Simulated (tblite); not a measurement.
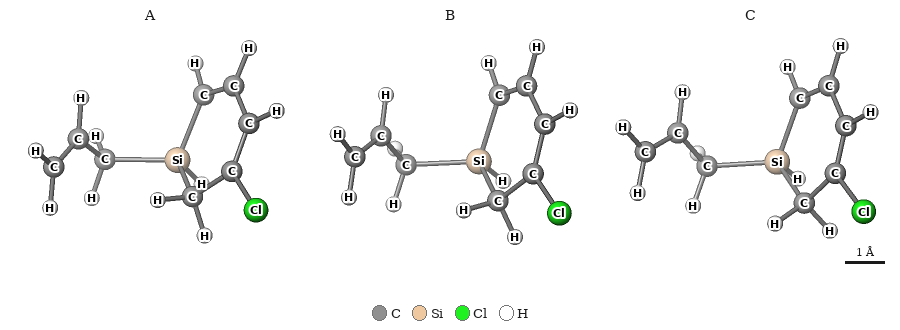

3 geometries from one relaxation of C8H11ClSi, in shuffled order. A ball-and-stick model, seen at a tilt.

Theory: GFN2-xTB geometry optimisation, gas phase (tblite 0.8.0). 

### Order the frames from highest to lowest energy.

C, B, A. They are steps 0, 56, 142, at +15.3 kcal/mol, +0.40 kcal/mol relative to the last. An H atom moves most after the best rigid fit: 0.84 Å. Largest moves by element: H 0.84 Å, C 0.46 Å, Cl 0.21 Å, Si 0.10 Å. Some distances before and after: C–Si 1.845 → 1.918 Å, C–Cl 1.812 → 1.743 Å, C–C 1.278 → 1.336 Å, C–Si 1.823 → 1.870 Å. Among the angles between lasting bonds that change: C–C–C 118.2° → 125.5°, Si–C–C 127.0° → 120.8°, C–C–H 121.6° → 115.4°. Among other motions, torsion angles change about C–Si by about 25°. The energy falls by 15.3 kcal/mol in 142 geometry steps.

Time and hardware: the GFN2-xTB geometry optimisation behind this (21 atoms in its input) needed 4.2 s of wall time on one thread of Intel Xeon at 2.5 GHz, with a peak memory of 0.18 GiB. The host was shared, so the time is rough.
